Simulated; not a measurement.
**Run report: MnCu, single-point calculation**

The run: single-point calculation of MnCu (R-3m, 4 atoms in the cell). Method and program: DFT PBE, scalar-relativistic, plane waves, PAW, spin-polarised.

The structure was built on a prototype by a generator; it need not be a known phase. It belongs to a series of runs on one base structure; here: volume dafm0: 0.96 V/V0. Figures and captions count atoms from 1; the log counts them from 0 in places.

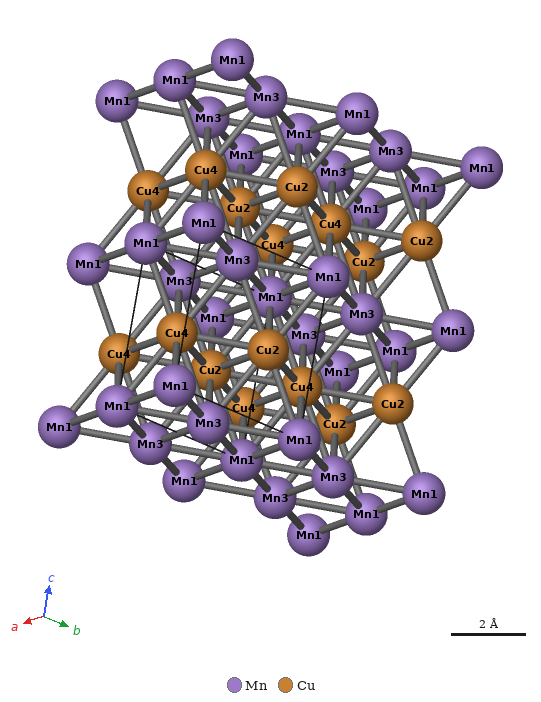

Fig. 1: The structure (ball-and-stick view of the reduced cell, repeated 2 × 2 × 2, seen at an oblique angle; atoms are numbered from 1 in the order of the input).

Results in brief

```csv
quantity,value
outcome,converged
space group (tolerance 0.01 Å),R-3m (166)
electrons treated,68
free energy,−21047.3863 eV
Fermi energy,17.894 eV
gap on the k-point mesh,none (metallic)
net moment of the cell,0.00 μB
integrated absolute moment,5.76 μB
pressure,7.97 GPa
largest force (length of the vector),under 0.001 eV/Å
hardware,"1 thread of Intel Xeon @ 2.70GHz, 189 GiB of memory available, shared host"
wall time,2.7 min
peak memory,1.9 GiB
```

Notes

The cell is under a pressure of 8.0 GPa at this level, so it is not at its equilibrium volume.

Input file
```yaml
crystal:
  lattice:
    - [1.859758251, 1.859758251, 3.6430942143]
    - [1.859758251, 3.6430942143, 1.859758251]
    - [7.2861884287, 3.7195165021, 3.7195165021]
  atoms:
    - { symbol: Mn, position: [1.0, 0.0, 1.0], spin: 4.0 }
    - { symbol: Cu, position: [0.5, 0.5, 0.25] }
    - { symbol: Mn, position: [1.0, 0.0, 0.5], spin: -4.0 }
    - { symbol: Cu, position: [0.5, 0.5, 0.75] }
basis:
  ecutwfc: 420
kpoints:
  mp_grid: { grid: [18, 18, 9] }
hamiltonian:
  xc: pbe
scf:
  occupations: { method: gaussian, width: 0.1 }
  lower_state_search: "off"
output:
  forces: true
  stress: true
  eigenvalues: true
  populations: true
  write_density: true
  write_potential: true
  elf: true
  volumetric_format: npy
magnetization:
  spin_polarized: true
```

Command:
```bash
dft run input.yaml --threads 1 --pin off --max-ram 2560MiB --backend cpu --events-out ev --progress --plain --runs-dir out
```

Log
```
basis.fft_grid_basis auto: the FFT boxes are laid along the combinations [[1, -1, 0], [0, 1, 0], [-1, -1, 1]] of the cell's own vectors, 2.522, 4.493 and 4.368 Å long. The dense box has 18×32×30 points. Along the cell's own vectors, as sized, it would have 32×32×64, 3.79 times as many. Of the 4 symmetry operations that the crystal satisfies within crystal.symmetry.tolerance (time reversal apart; of a slab, those that keep its plane) the dense box along the cell's own vectors carries 4, and the one as laid loses 2 of those. basis.fft_grid_basis: typed keeps the cell's own vectors: state it where this run's energies or levels are differenced outside the engine with another run's, or held beside a run that keeps those vectors. Those combinations have planes normal to reciprocal vector 3, as the cell's own vectors have. Each planar average written beside output.write_density, output.write_potential has a row for each plane of the box: 30. The volumetric files lie along those combinations, not along the cell's own vectors: a cube or XSF file states them, and fields.json those of NumPy files.
Engine: dft, x86_64-unknown-linux-gnu
Pseudopotentials: kind: paw
Pseudopotential: Mn, paw, valence charge 15, recommended cutoff 420 eV (normal), Mn.paw
Pseudopotential: Cu, paw, valence charge 19, recommended cutoff 420 eV (normal), Cu.paw
Functional definition: PBE
  parameter kappa = 0.804
  parameter beta = 0.06672455060314922
  exchange = pbe_x(kappa = kappa, mu = beta*pi^2/3)
  correlation = pbe_c(beta = beta)
Crystal: 4 atoms, lattice volume = 46.830 Å³
Basis set: ecut = 420 eV, 943 PW (Γ), FFT grids on a1−a2, a2, −a1−a2+a3, exchange–correlation on 36×64×60 points (8 copies of the dense FFT grid, shifted against one another)
Bands: 46, of which v1, the nominal top of the filled ones, is band 34 counted from 1 (33 counted from 0)
Symmetry: 4 space group operations
Space group: C2/m (ITA 12), of the structure as read, at distance tolerance 3.6e-5 Å
Magnetic group: BNS 12.63 (UNI 70), of the structure as read, at distance tolerance 3.6e-5 Å
k-points: 775 of 2916
Non-local potential: Mn, projectors of the file, l = 0: 3, l = 1: 2, l = 2: 3, l = 3: 1
Non-local potential: Cu, projectors of the file, l = 0: 3, l = 1: 2, l = 2: 3, l = 3: 1
PAW form: soft (Blöchl's): semilocal exchange-correlation on the pseudo side does not see the compensation charge
PAW one-centre angular grid: Mn, 590 points (default); XC on 64 Gauss nodes
PAW one-centre angular grid: Cu, 590 points (default); XC on 64 Gauss nodes
Initial density: superposition of atomic densities (chi_scale 0.1, normalization cell)
Starting moments: Σ|m| = 8 μB on 2 of 4 sites
Starting magnetic order: antiferromagnet; a translation exchanges its spin sublattices: spin-degenerate at every k-point
Initial wavefunctions: pseudopotential atomic-orbital guess
Functional: x = pbe(κ = 0.804, μ = 0.2195149727645171), c = pbe(β = 0.06672455060314922)
SCF iter   1: F=—  HF=-21059.009221 eV  |F-HF|=—  |Δ(HF+E_count)|=         —  Δρ=4.30e-1 (↑4.30e-1 ↓4.30e-1)  dr2=3.18e2  dr2_m=8.34e0  M=0.000 μB ∫|m|=3.721 μB  β_m=0.30  ethr=3.10e-3  ⟨swp⟩=4.7  Hψ=111803  notcnv=0  defer=382
preconditioner: auto → Kerker (q_TF=auto, 2.903 Å⁻¹)  [metal: Δε(μ)=0.000 eV  Ē_g=8.620 eV  σ=0.100 eV  W_gap=0.00  n_scr=12 (ndim 8)  ℏωp=32.6 eV  f_vac=0.000  D(μ)=9.07/eV (n_scr^D=176)]
spin=Collinear: Kerker preconditioning applied to the charge; magnetization (m = ρ↑ − ρ↓) channel mixes plain (no charge-response kernel on spin).
SCF iter   2: F=—  HF=-21064.026017 eV  |F-HF|=—  |Δ(HF+E_count)|=    5.02e0  Δρ=2.50e-1 (↑2.50e-1 ↓2.50e-1)  dr2=6.50e1  dr2_m=4.20e0  M=0.000 μB ∫|m|=5.577 μB  β_m=0.30  ethr=3.10e-3  ⟨swp⟩=4.0  Hψ=100802  notcnv=0  defer=3040
Mixer restart at iter 2: flushing history
spin-set hold released at iteration 2 (the charge has settled, or the pull on large starting moments outlasts its swing): the magnetisation degrees of freedom join the quasi-Newton model from the next iteration; the mixer history was flushed
SCF iter   3: F=—  HF=-21047.393334 eV  |F-HF|=—  |Δ(HF+E_count)|=    1.66e1  Δρ=4.47e-2 (↑4.47e-2 ↓4.47e-2)  dr2=2.31e0  dr2_m=4.21e-1  M=0.000 μB ∫|m|=6.049 μB  β_m=0.29  ethr=3.10e-3  ⟨swp⟩=4.0  Hψ=96196  notcnv=0  defer=4008
SCF iter   4: F=—  HF=-21047.248501 eV  |F-HF|=—  |Δ(HF+E_count)|=   1.45e-1  Δρ=3.32e-2 (↑3.32e-2 ↓3.32e-2)  dr2=4.69e-1  dr2_m=2.47e-1  M=0.000 μB ∫|m|=6.083 μB  β_m=0.45  ethr=3.10e-3  ⟨swp⟩=2.0  Hψ=49804  notcnv=0  defer=3985
SCF iter   5: F=—  HF=-21047.343128 eV  |F-HF|=—  |Δ(HF+E_count)|=   9.46e-2  Δρ=1.98e-2 (↑1.98e-2 ↓1.98e-2)  dr2=1.26e-1  dr2_m=1.29e-1  M=0.000 μB ∫|m|=5.999 μB  β_m=0.59  ethr=6.90e-4  ⟨swp⟩=2.0  Hψ=59603  notcnv=0  defer=3982
SCF iter   6: F=—  HF=-21047.386485 eV  |F-HF|=—  |Δ(HF+E_count)|=   4.34e-2  Δρ=6.46e-3 (↑6.46e-3 ↓6.46e-3)  dr2=4.20e-2  dr2_m=1.32e-2  M=0.000 μB ∫|m|=5.863 μB  β_m=0.65  ethr=1.85e-4  ⟨swp⟩=2.3  Hψ=55594  notcnv=0  defer=3982
SCF iter   7: F=—  HF=-21047.389993 eV  |F-HF|=—  |Δ(HF+E_count)|=   3.51e-3  Δρ=7.37e-3 (↑7.37e-3 ↓7.37e-3)  dr2=5.89e-2  dr2_m=7.15e-3  M=0.000 μB ∫|m|=5.790 μB  β_m=0.71  ethr=6.17e-5  ⟨swp⟩=2.0  Hψ=52008  notcnv=0  defer=3982
SCF iter   8: F=—  HF=-21047.388873 eV  |F-HF|=—  |Δ(HF+E_count)|=   1.12e-3  Δρ=4.42e-3 (↑4.42e-3 ↓4.42e-3)  dr2=2.94e-2  dr2_m=1.16e-3  M=0.000 μB ∫|m|=5.752 μB  β_m=0.67  ethr=6.17e-5  ⟨swp⟩=2.4  Hψ=45189  notcnv=0  defer=3979
SCF iter   9: F=—  HF=-21047.386702 eV  |F-HF|=—  |Δ(HF+E_count)|=   2.17e-3  Δρ=1.61e-3 (↑1.61e-3 ↓1.61e-3)  dr2=4.22e-3  dr2_m=1.45e-4  M=0.000 μB ∫|m|=5.731 μB  β_m=0.61  ethr=4.33e-5  ⟨swp⟩=1.0  Hψ=32456  notcnv=0  defer=3979
SCF iter  10: F=—  HF=-21047.386311 eV  |F-HF|=—  |Δ(HF+E_count)|=   3.91e-4  Δρ=1.84e-4 (↑1.84e-4 ↓1.84e-4)  dr2=2.94e-5  dr2_m=2.28e-6  M=0.000 μB ∫|m|=5.720 μB  β_m=0.81  ethr=6.21e-6  ⟨swp⟩=1.8  Hψ=39066  notcnv=0  defer=3972
SCF iter  11: F=—  HF=-21047.386313 eV  |F-HF|=—  |Δ(HF+E_count)|=   2.07e-6  Δρ=5.65e-5 (↑5.65e-5 ↓5.65e-5)  dr2=3.64e-6  dr2_m=1.95e-7  M=0.000 μB ∫|m|=5.719 μB  β_m=0.90  ethr=4.32e-8  ⟨swp⟩=2.2  Hψ=46294  notcnv=0  defer=3972
SCF iter  12: F=-21047.386313 eV  HF=-21047.386313 eV  |F-HF|=1.40e-8  |Δ(HF+E_count)|=   5.48e-8  Δρ=8.14e-6 (↑8.14e-6 ↓8.14e-6)  dr2=5.52e-8  dr2_m=7.77e-9  M=0.000 μB ∫|m|=5.719 μB  ethr=1.47e-10  ⟨swp⟩=12.6  Hψ=266926  notcnv=0
SCF 1 converged in 12 iterations: F = -21047.386313 eV  dr2 = 5.52e-8
  greatest PAW one-centre occupation: 1.001 electrons in one spin orbital (limit 2), on the Mn atom at site 2 (counted from 0), in its partial waves of l = 1
```

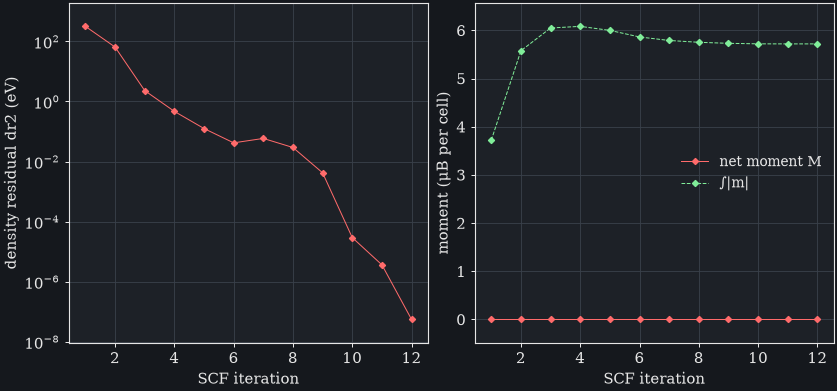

Fig. 2: Convergence of the self-consistent field: density residual dr2 and magnetic moment against the SCF iteration. The residual falls almost steadily, with no more than small rises. The net moment stays at 0.0 μB per cell.

```
SCF converged after 12 iterations
Magnetization: 0.0000 μB (34.0000 up, 34.0000 down)
Absolute magnetization: 5.7582 μB (∫|ρ↑−ρ↓|, with the PAW one-centre terms)
Spin contamination: 2.5480 ħ² per cell (⟨S²⟩ above its minimum at these occupations)
Per-site moments (μB) at R_I (Å): [(2.64595120051328, 1.040332386046201), (-2.212589499256757e-15, 1.0403323860462008), (-2.6459512005132795, 1.040332386046201), (2.2681107490987086e-15, 1.0403323860462008)]
Free energy (F): -21047.386313 eV
Harris-Foulkes:  -21047.386313 eV  (|F-HF|=1.40e-8)
Internal energy: -21047.372238 eV  (E = F + TS)
E sigma→0 (E₀):  -21047.379276 eV
Entropy (-TS):   -0.014075 eV (-3.519 meV/atom)
Fermi energy:    17.894402 eV
--- Per-component energies (eV) ---
  E_band       = -1071.408784
  E_kinetic    = 1211.076986
  E_local      = -11573.953852  (includes V_loc(G=0)·N_el)
  E_nonlocal   = 1257.176678
  E_hartree    = 5024.147730
  E_xc         = -409.176578
  E_vxc        = -525.823233  (∫ρ·V_xc dr)
  E_paw        = -5919.181791  (= ΣΔE_a)
  E_vpaw       = -1488.202541  (= ΣTr[D̂ρ^β])
  E_aug_tail   = 0.000525  (compensation charges beyond the density's cutoff)
  E_ewald      = -10637.461935
  E_smearing   = -0.014075  (= −TS)
  E_closure    = 0.000000  (closes the sum)
  Σ components = -21047.386313   (vs F -21047.386313, Δ=0.00e0)
--- Forces (eV/Å), atoms counted from 1 ---
  atom   1  Mn     0.00000000     0.00000000    -0.00000000
  atom   2  Cu    -0.00000000    -0.00000000    -0.00000000
  atom   3  Mn     0.00000000     0.00000000     0.00000000
  atom   4  Cu     0.00000000     0.00000000     0.00000000
  max |Σ_I F_I| component: 2.02e-28 eV/Å
--- Stress (GPa, compression-positive) ---
        6.439869       1.210061       1.210061
        1.210065       8.740976      -1.767471
        1.210065      -1.767471       8.740976
  P = ⅓ Tr σ = 7.9739 GPa (79.739 kbar)
--- Band table (eV; the first three rows and the last of 1550) ---
  k-point 0 ↑: bands = ["-94.9487", "-94.9377", "-62.5501", "-59.6479", "-52.3745", "-52.3628", "-52.3341", "-52.2396", "-52.2373", "-52.2134", "-31.4249", "-31.3890", "-30.9160", "-28.5361", "-28.3596", "-28.2416", "8.8506", "12.8782", "13.2752", "13.8407", "14.0182", "14.5469", "14.7516", "14.7887", "14.8418", "15.1779", "15.3076", "15.3914", "15.4718", "16.2102", "16.6754", "16.7847", "16.9439", "17.1288", "17.5565", "19.0404", "19.3994", "19.9873", "20.2542", "21.3379", "23.6088", "25.1296", "27.0010", "30.7122", "32.4013", "34.5861"]
  k-point 1 ↑: bands = ["-94.9483", "-94.9381", "-62.5500", "-59.6479", "-52.3741", "-52.3631", "-52.3313", "-52.2425", "-52.2365", "-52.2141", "-31.4245", "-31.3871", "-30.9158", "-28.5389", "-28.3596", "-28.2418", "8.9596", "12.9443", "13.1965", "13.8424", "13.9713", "14.5542", "14.7563", "14.8251", "14.8382", "15.1980", "15.3094", "15.3580", "15.3940", "16.1567", "16.4674", "16.8179", "16.9348", "17.1418", "17.5322", "18.9485", "19.2954", "19.9805", "20.1918", "22.0682", "23.6420", "24.5528", "27.7825", "29.7579", "33.5692", "34.6844"]
  k-point 2 ↑: bands = ["-94.9474", "-94.9390", "-62.5498", "-59.6482", "-52.3731", "-52.3641", "-52.3231", "-52.2507", "-52.2345", "-52.2162", "-31.4237", "-31.3822", "-30.9155", "-28.5461", "-28.3598", "-28.2423", "9.2820", "12.8473", "13.1300", "13.8494", "13.9278", "14.5698", "14.7298", "14.8277", "14.9308", "15.0822", "15.2734", "15.3149", "15.3994", "16.0111", "16.1265", "16.8272", "16.9063", "17.1743", "17.4496", "18.5182", "19.7318", "19.9392", "20.0523", "22.9336", "23.7845", "24.2119", "28.1535", "29.6575", "34.9876", "35.3250"]
  k-point 774 ↓: bands = ["-94.9441", "-94.9422", "-62.5496", "-59.6487", "-52.3693", "-52.3674", "-52.2953", "-52.2788", "-52.2274", "-52.2232", "-31.4232", "-31.3723", "-30.9149", "-28.5594", "-28.3611", "-28.2431", "11.6186", "12.1408", "12.6994", "13.1467", "13.8471", "14.2129", "14.4686", "14.6401", "15.0247", "15.2334", "15.3534", "15.4087", "15.5080", "15.6092", "15.9121", "16.8647", "17.0519", "17.3144", "17.4085", "17.5229", "18.6068", "19.5741", "19.6026", "20.0831", "29.0687", "30.3536", "30.5623", "31.3838", "33.2317", "33.8997"]
--- Löwdin populations: 4 sites ---
  site symbol       q [e]    m [muB]
     0     Mn     14.8653     2.8848
     1     Cu     18.7402     0.0000
     2     Mn     14.8653    -2.8848
     3     Cu     18.7402     0.0000
  spilling = 0.011603 (of n_electrons = 68.000000)
```

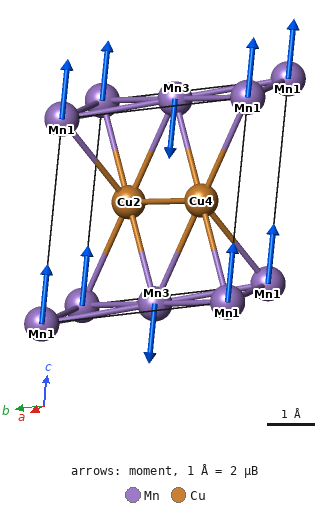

Fig. 3: Magnetic moments of the sites as blue arrows (ball-and-stick view of the reduced cell, seen slightly off an axis; atoms are numbered from 1 in the order of the input); small moments hardly show. The run is collinear, so the axis drawn is arbitrary. Site moments: Mn1 (2.65 μB); Mn3 (−2.65 μB). They are counted near the atoms and needn't add up to the moment of the cell.

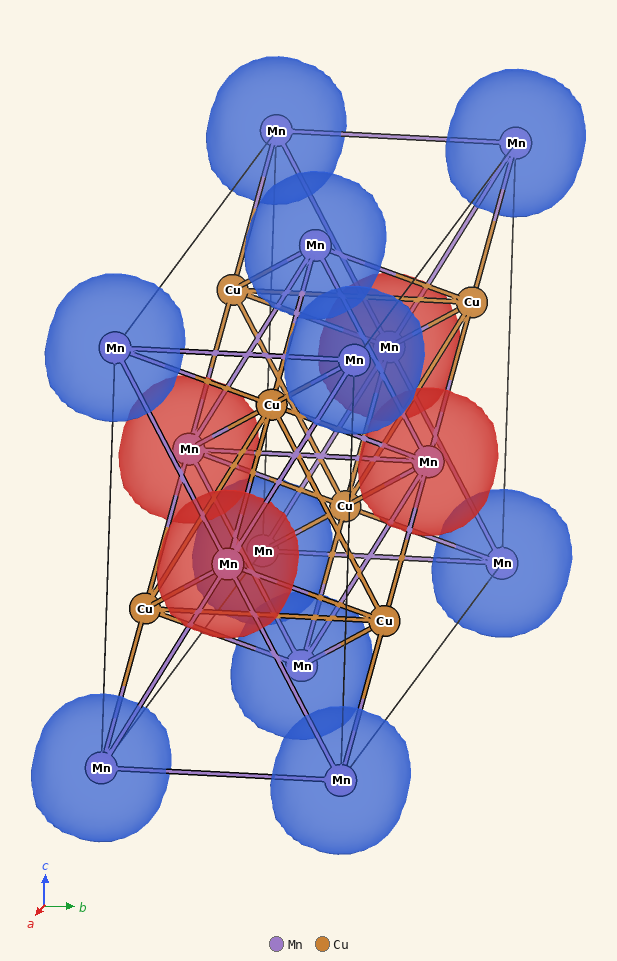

Fig. 4: Isosurfaces of the spin density at +0.3 (blue) and −0.3 e/Å³ (red), seen slightly off an axis. Sticks mark near contacts. The outline is the cell set on symmetry axes of the magnetic structure. The cell of the calculation (4 atoms) carries 0.0 μB net. Core electrons are frozen (PAW), so the fields are smoothed inside the atomic spheres.

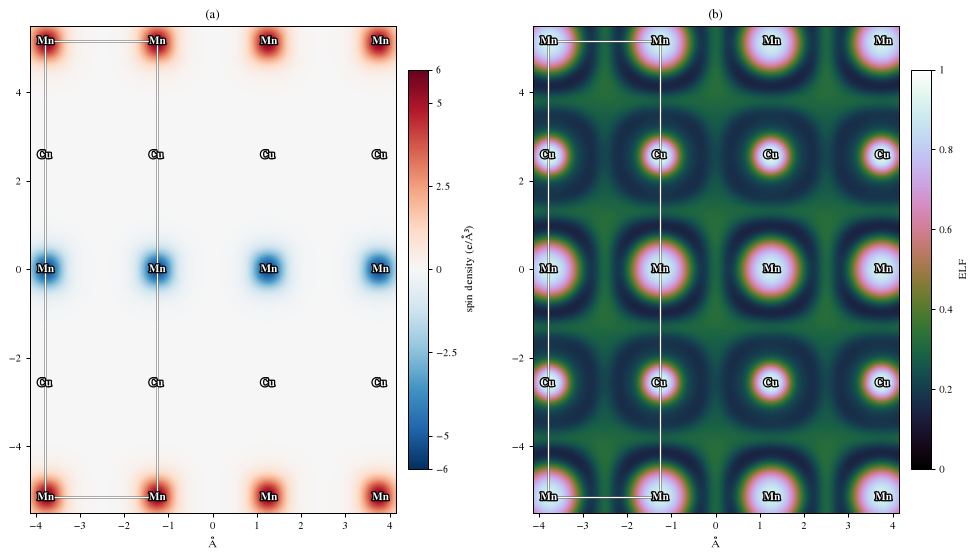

Fig. 5: (a) spin density (up minus down); (b) ELF on the (101) plane of the conventional cell of the magnetic structure. The section cuts through Mn and Cu sites. Cu–Cu (2.52 Å): the ELF is about 0.20 at the midpoint; no shared electron pair. Mn–Mn (2.52 Å): the ELF is about 0.30 at the midpoint (no shared electron pair). Mn–Cu (2.58 Å): the ELF is about 0.25 at the midpoint (no localised pair between them). The strong features right at Mn and Cu lie inside the PAW spheres (semicore, d or f shells) and say nothing about bonding. The cell of the calculation (4 atoms) carries 0.0 μB net.

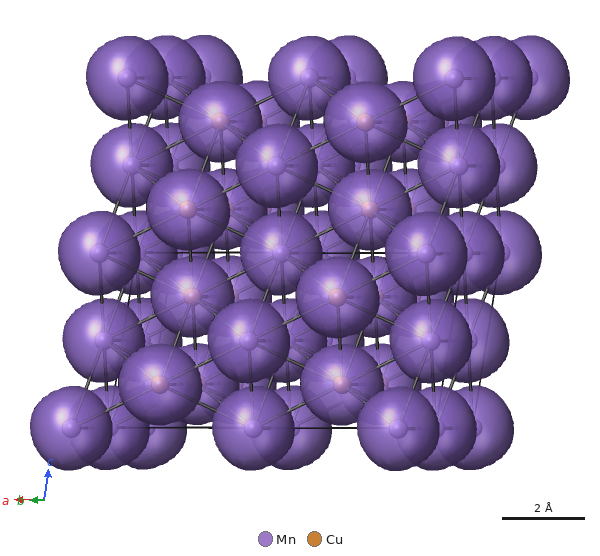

Fig. 6: Isosurface of the valence pseudo-density at 0.4 e/Å³ (purple), seen at an oblique angle. Sticks mark near contacts. The outline is the cell set on symmetry axes of the magnetic structure. At this value the density breaks into separate islands; it holds about 90 % of the electrons treated as valence (semicore included). It is pinched off along the Cu–Cu (2.52 Å), Mn–Mn (2.52 Å) and Mn–Cu (2.58 Å) contacts. On the grid the lowest density along these lines, outside the cores, is 0.29 e/Å³ (Cu–Cu, 2.52 Å), 0.31 e/Å³ (Mn–Mn, 2.52 Å) and 0.29 e/Å³ (Mn–Cu, 2.58 Å).
